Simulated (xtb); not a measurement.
## Property calculation of C2H6FOSi (charge −1)

- system: C2H6FOSi, charge −1
- method: GFN2-xTB (xtb 6.7.1)

The geometry was optimised with GFN2-xTB.

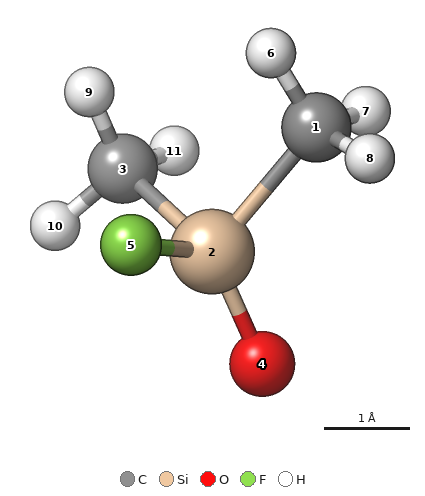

**Figure 1.** The input geometry (ball-and-stick view, seen at a tilt; atoms are numbered from 1 in the order of the input).

## The input (mol.json)
```
{"schema_name": "qcschema_molecule", "schema_version": 2, "symbols": ["C", "Si", "C", "O", "F", "H", "H", "H", "H", "H", "H"], "geometry": [-2.73450173, 0.29980316, 0.55293008, 0.2051241, 0.52263589, -1.67484159, 2.5584265, -0.94772222, 0.7565613, 0.00469786, -0.69745445, -4.26288577, 0.89509335, 3.49892996, -1.44183647, -2.38076579, 1.28155746, 2.30877667, -3.17896532, -1.66540619, 0.87484304, -4.23564158, 1.20762948, -0.49460936, 2.57149963, 0.13556517, 2.48910001, 4.37760159, -0.85122524, -0.17016039, 2.04121413, -2.89202741, 1.10086562], "molecular_charge": -1, "molecular_multiplicity": 1}
```

Command:
```bash
xtb mol.json --gfn 2 --dipole --pop --fod > run.log 2> xtb.err
```

## Output
```
* xtb version 6.7.1
########################################################################
[ERROR] Program stopped due to fatal error
-2- reading geometry input 'mol.json' failed
-1- JSON support not enabled
########################################################################
```

## Standard error
```
ERROR STOP
Error termination. Backtrace:
abnormal termination of xtb
```

## Outcome

| quantity | value |
| --- | --- |
| outcome | refused by the program |
| hardware | 1 thread of Arm Neoverse V1, 24 GiB of memory available, shared host |

## Diagnosis

The program refused the input.

The xtb run behind this (11 atoms in its input) lasted 0.02 s of wall time on one thread of Arm Neoverse V1. The machine was shared, so the time is rough.
